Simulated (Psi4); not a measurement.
## Single-point calculation of CHClGaNO (part 1 of 2)

- system: CHClGaNO
- method: CAM-B3LYP/def2-SVP, UKS (Psi4 1.11)

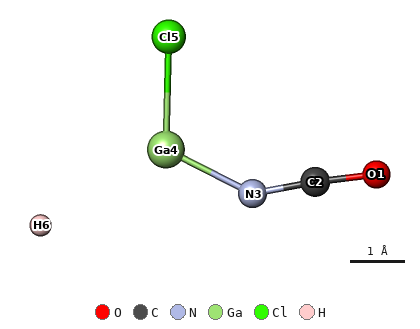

The input geometry (ball-and-stick view, seen on its broad side; atoms are numbered from 1 in the order of the input). Sticks mark near contacts. Bond lengths as drawn: Cl–Ga 2.13 Å, C–N 1.20 Å, C–O 1.16 Å and Ga–N 1.82 Å.

**Results in brief**

| quantity | value |
| --- | --- |
| outcome | converged |
| total energy | −2553.256729 hartree |
| basis functions | 97 |
| ⟨S²⟩ | 0.530 |
| HOMO | −8.69 eV |
| LUMO | −2.70 eV |
| dipole moment | 1.63 D |
| hardware | 1 thread of AMD EPYC (Zen 5), 32 GiB of memory available, shared host |
| wall time | 14 s |
| peak memory | 0.6 GiB |

**Remarks**

Further notes kept with the run: spin contaminated. ⟨S²⟩ is 0.53 against 0.00 for a pure state: the solution is spin-contaminated.

**Input (calc.in)**
```
memory 1.6 GB

molecule {
  O     -0.217490    -3.754576    -0.806298
  C     -0.209090    -2.613976    -0.577198
  N     -0.274090    -1.432676    -0.357498
  Ga     0.731210    -0.003576     0.166102
  Cl     2.780110    -0.433376     0.568202
  H     -0.354900     2.534400     0.412700
  symmetry c1
}

set {
  basis     def2-SVP
  reference uks
  guess_mix true
}

set reference uhf
set stability_analysis follow
set max_attempts 5
energy("scf")
set reference uks
set stability_analysis none
set guess read
set guess_mix false

energy("cam-b3lyp")
```

Launched with:
```bash
psi4 -i calc.in -o calc.out -n 1
```

**What the program printed**
```
Psi4 1.11 release

   => Loading Basis Set <=

    Name: DEF2-SVP
    Role: ORBITAL
    Keyword: BASIS

         ---------------------------------------------------------
                                   SCF
                              UHF Reference
                        1 Threads,   1525 MiB Core
         ---------------------------------------------------------

  ==> Geometry <==

    Molecular point group: c1
    Full point group: C1

    Geometry (in Angstrom), charge = 0, multiplicity = 1:

       Center              X                  Y                   Z               Mass
    ------------   -----------------  -----------------  -----------------  -----------------
         O           -1.153041447306    -2.908215161304    -0.853301751806    15.994914619570
         C           -1.144641447306    -1.767615161304    -0.624201751806    12.000000000000
         N           -1.209641447306    -0.586315161304    -0.404501751806    14.003074004430
         GA          -0.204341447306     0.842784838696     0.119098248194    68.925573500000
         CL           1.844558552694     0.412984838696     0.521198248194    34.968852682000
         H           -1.290451447306     3.380760838696     0.365696248194     1.007825032230

  Running in c1 symmetry.

  Rotational constants: A =      0.15337  B =      0.04895  C =      0.03711 [cm^-1]
  Rotational constants: A =   4598.04759  B =   1467.62096  C =   1112.52222 [MHz]
  Nuclear repulsion =  372.092948278180700

  Charge       = 0
  Multiplicity = 1
  Electrons    = 70
  Nalpha       = 35
  Nbeta        = 35

  ==> Algorithm <==

  SCF Algorithm Type is DF.
  DIIS enabled.
  MOM disabled.
  Fractional occupation disabled.
  Guess Type is SAD.
  Energy threshold   = 1.00e-06
  Density threshold  = 1.00e-06
  Integral threshold = 1.00e-12

  ==> Primary Basis <==

  Basis Set: DEF2-SVP
    Blend: DEF2-SVP
    Number of shells: 41
    Number of basis functions: 97
    Number of Cartesian functions: 104
    Spherical Harmonics?: true
    Max angular momentum: 2

   => Loading Basis Set <=

    Name: (DEF2-SVP AUX)
    Role: JKFIT
    Keyword: DF_BASIS_SCF

  ==> Integral Setup <==

  DFHelper Memory: AOs need 0.047 GiB; user supplied 1.118 GiB.
  SCF_SUBTYPE=INCORE selected. In-core MEM_DF algorithm will be used.
  Using in-core AOs.

  ==> MemDFJK: Density-Fitted J/K Matrices <==

    J tasked:                   Yes
    K tasked:                   Yes
    wK tasked:                   No
    Memory [MiB]:              1144
    Algorithm:                 Core
    Schwarz Cutoff:           1E-12
    Mask sparsity (%):       8.5875
    Fitting Condition:        1E-10

   => Auxiliary Basis Set <=

  Basis Set: (DEF2-SVP AUX)
    Blend: DEF2-UNIVERSAL-JKFIT
    Number of shells: 179
    Number of basis functions: 641
    Number of Cartesian functions: 821
    Spherical Harmonics?: true
    Max angular momentum: 5

  Minimum eigenvalue in the overlap matrix is 2.9255461066E-03.
  Reciprocal condition number of the overlap matrix is 6.9131739322E-04.
    Using symmetric orthogonalization.

  ==> Pre-Iterations <==

  SCF Guess: Superposition of Atomic Densities via on-the-fly atomic UHF (no occupation information).

   -------------------------
    Irrep   Nso     Nmo
   -------------------------
     A         97      97
   -------------------------
    Total      97      97
   -------------------------

  ==> Iterations <==

                           Total Energy        Delta E     RMS |[F,P]|

   @DF-UHF iter SAD: -2544.96292758499249   -2.54496e+03   0.00000e+00
  Mixing beta HOMO/LUMO orbitals (35,36)
   @DF-UHF iter   1: -2548.27733171336013   -3.31440e+00   2.36792e-02 ADIIS/DIIS
   @DF-UHF iter   2: -2546.49509980368794    1.78223e+00   3.84585e-02 ADIIS/DIIS
   @DF-UHF iter   3: -2547.90004000284398   -1.40494e+00   2.52579e-02 ADIIS/DIIS
   @DF-UHF iter   4: -2549.92298964271731   -2.02295e+00   2.23629e-03 ADIIS/DIIS
   @DF-UHF iter   5: -2549.94899893076854   -2.60093e-02   1.34897e-03 ADIIS/DIIS
   @DF-UHF iter   6: -2549.95725760671485   -8.25868e-03   3.65361e-04 ADIIS/DIIS
   @DF-UHF iter   7: -2549.95816762645245   -9.10020e-04   1.35163e-04 ADIIS/DIIS
   @DF-UHF iter   8: -2549.95833789680864   -1.70270e-04   4.45649e-05 DIIS
   @DF-UHF iter   9: -2549.95838488917434   -4.69924e-05   3.60569e-05 DIIS
   @DF-UHF iter  10: -2549.95843150252449   -4.66134e-05   3.98554e-05 DIIS
   @DF-UHF iter  11: -2549.95837761450912    5.38880e-05   3.01772e-05 DIIS
   @DF-UHF iter  12: -2549.95833785481500    3.97597e-05   9.71821e-06 DIIS
   @DF-UHF iter  13: -2549.95833823363500   -3.78820e-07   3.58601e-06 DIIS
   @DF-UHF iter  14: -2549.95833853037311   -2.96738e-07   1.27128e-06 DIIS
   @DF-UHF iter  15: -2549.95833857106663   -4.06935e-08   5.56445e-07 DIIS
  Energy and wave function converged.

    Negative totally symmetric eigenvalue detected: -0.128566
    Wavefunction unstable!
    Lowest UHF->UHF stability eigenvalues:
       A -0.128566

    Rotating orbitals by 0.5 * pi / 2 radians along unstable eigenvector.
    Running SCF again with the rotated orbitals.
   @DF-UHF iter  16: -2549.81366575509219   -2.54981e+03   2.34482e-03 ADIIS/DIIS
   @DF-UHF iter  17: -2549.96195606210858   -1.48290e-01   1.18046e-03 ADIIS/DIIS
   @DF-UHF iter  18: -2549.98851349136476   -2.65574e-02   6.30797e-04 ADIIS/DIIS
   @DF-UHF iter  19: -2549.99325733193791   -4.74384e-03   1.86615e-04 ADIIS/DIIS
   @DF-UHF iter  20: -2549.99410715686872   -8.49825e-04   9.50280e-05 DIIS
   @DF-UHF iter  21: -2549.99429623694414   -1.89080e-04   5.30159e-05 DIIS
   @DF-UHF iter  22: -2549.99436224134524   -6.60044e-05   1.59942e-05 DIIS
   @DF-UHF iter  23: -2549.99436780960968   -5.56826e-06   4.65785e-06 DIIS
   @DF-UHF iter  24: -2549.99436830097056   -4.91361e-07   1.68279e-06 DIIS
   @DF-UHF iter  25: -2549.99436835605638   -5.50858e-08   1.00290e-06 DIIS
   @DF-UHF iter  26: -2549.99436837580697   -1.97506e-08   6.53335e-07 DIIS
    Wavefunction stable under totally symmetric rotations.
    Lowest totally symmetric eigenvalue: 0.133622
    Lowest UHF->UHF stability eigenvalues:
       A 0.133622

    Stability analysis over.

  ==> Post-Iterations <==

   @Spin Contamination Metric:   7.969160227E-01
   @S^2 Expected:                0.000000000E+00
   @S^2 Observed:                7.969160227E-01
   @S   Expected:                0.000000000E+00
   @S   Observed:                0.000000000E+00

    Orbital Energies [Eh]
    ---------------------

    Alpha Occupied:

       1A   -378.857046     2A   -104.792903     3A    -48.224373
       4A    -42.565063     5A    -42.563603     6A    -42.562313
       7A    -20.606653     8A    -15.584632     9A    -11.413720
      10A    -10.556291    11A     -8.032613    12A     -8.027956
      13A     -8.027874    14A     -6.470313    15A     -4.565840
      16A     -4.563185    17A     -4.560218    18A     -1.452250
      19A     -1.288817    20A     -1.279798    21A     -1.273958
      22A     -1.272667    23A     -1.270321    24A     -1.223933
      25A     -1.083317    26A     -0.760229    27A     -0.713057
      28A     -0.649940    29A     -0.649133    30A     -0.565657
      31A     -0.487627    32A     -0.479881    33A     -0.451315
      34A     -0.449178    35A     -0.368973

    Alpha Virtual:

      36A      0.024521    37A      0.054121    38A      0.132975
      39A      0.148420    40A      0.193179    41A      0.234413
      42A      0.267811    43A      0.313324    44A      0.380309
      45A      0.383687    46A      0.458075    47A      0.462898
      48A      0.490124    49A      0.532477    50A      0.562653
      51A      0.611969    52A      0.668924    53A      0.680967
      54A      0.779837    55A      0.803106    56A      0.833786
      57A      0.872171    58A      1.031546    59A      1.038226
      60A      1.047606    61A      1.058995    62A      1.070536
      63A      1.148427    64A      1.155118    65A      1.177370
      66A      1.223199    67A      1.237345    68A      1.260036
      69A      1.330460    70A      1.367866    71A      1.409739
      72A      1.495830    73A      1.544038    74A      1.711870
      75A      1.720087    76A      1.778910    77A      1.812143
      78A      1.816949    79A      1.852514    80A      1.864067
      81A      1.945834    82A      2.327113    83A      2.330012
      84A      2.350635    85A      2.405208    86A      2.500766
      87A      2.551088    88A      2.636769    89A      2.887524
      90A      3.001712    91A      3.012438    92A      3.048679
      93A      3.154486    94A      3.718375    95A      3.802103
      96A      3.857372    97A      4.228410

    Beta Occupied:

       1A   -378.854506     2A   -104.791372     3A    -48.222387
       4A    -42.565057     5A    -42.562262     6A    -42.561449
       7A    -20.607293     8A    -15.580244     9A    -11.413324
      10A    -10.554613    11A     -8.027775    12A     -8.027214
      13A     -8.025882    14A     -6.463595    15A     -4.563149
      16A     -4.560535    17A     -4.556215    18A     -1.453187
      19A     -1.285748    20A     -1.277393    21A     -1.272827
      22A     -1.270420    23A     -1.267136    24A     -1.219952
      25A     -1.070965    26A     -0.746339    27A     -0.703956
      28A     -0.651078    29A     -0.648413    30A     -0.539339
      31A     -0.506183    32A     -0.477557    33A     -0.474232
      34A     -0.449195    35A     -0.445513

    Beta Virtual:

      36A      0.008906    37A      0.057397    38A      0.153274
      39A      0.159755    40A      0.194683    41A      0.236564
      42A      0.285517    43A      0.315486    44A      0.396765
      45A      0.419216    46A      0.487930    47A      0.496879
      48A      0.503436    49A      0.543927    50A      0.565225
      51A      0.628143    52A      0.631553    53A      0.676585
      54A      0.684496    55A      0.806410    56A      0.844487
      57A      0.876066    58A      1.037629    59A      1.041286
      60A      1.050131    61A      1.066000    62A      1.078719
      63A      1.152159    64A      1.166890    65A      1.185480
      66A      1.225986    67A      1.239517    68A      1.263701
      69A      1.334578    70A      1.367935    71A      1.411568
      72A      1.498950    73A      1.549402    74A      1.593999
      75A      1.605100    76A      1.684366    77A      1.811868
      78A      1.816608    79A      1.854595    80A      1.863323
      81A      1.949637    82A      2.335170    83A      2.344947
      84A      2.357919    85A      2.416050    86A      2.510106
      87A      2.555915    88A      2.641534    89A      2.890654
      90A      3.001053    91A      3.011028    92A      3.051681
      93A      3.158312    94A      3.720769    95A      3.802453
      96A      3.858647    97A      4.228751

    Final Occupation by Irrep:
              A
    DOCC [    35 ]
    SOCC [     0 ]
    NA   [    35 ]
    NB   [    35 ]

  @DF-UHF Final Energy: -2549.99436837580697

   => Energetics <=

    Nuclear Repulsion Energy =            372.0929482781806996
    One-Electron Energy =               -4288.7836057103722851
    Two-Electron Energy =                1366.6962890563843303
    Total Energy =                      -2549.9943683758074258

  UHF NO Occupations:
  HONO-2 :   33  A 1.9996544
  HONO-1 :   34  A 1.9989196
  HONO-0 :   35  A 1.4548410
  LUNO+0 :   36  A 0.5451590
  LUNO+1 :   37  A 0.0010804
  LUNO+2 :   38  A 0.0003456
  LUNO+3 :   39  A 0.0001754

Computation Completed

Properties will be evaluated at   0.000000,   0.000000,   0.000000 [a0]

Properties computed using the SCF density matrix

 Multipole Moments:

 ------------------------------------------------------------------------------------
     Multipole            Electronic (a.u.)      Nuclear  (a.u.)        Total (a.u.)
 ------------------------------------------------------------------------------------

 L = 1.  Multiply by 2.5417464519 to convert [e a0] to [Debye]
 Dipole X            :          1.3324542           -1.5632028           -0.2307487
 Dipole Y            :          3.7475059           -2.7359177            1.0115883
 Dipole Z            :          1.0629737           -0.9165637            0.1464100
 Magnitude           :                                                    1.0478510

 ------------------------------------------------------------------------------------
```
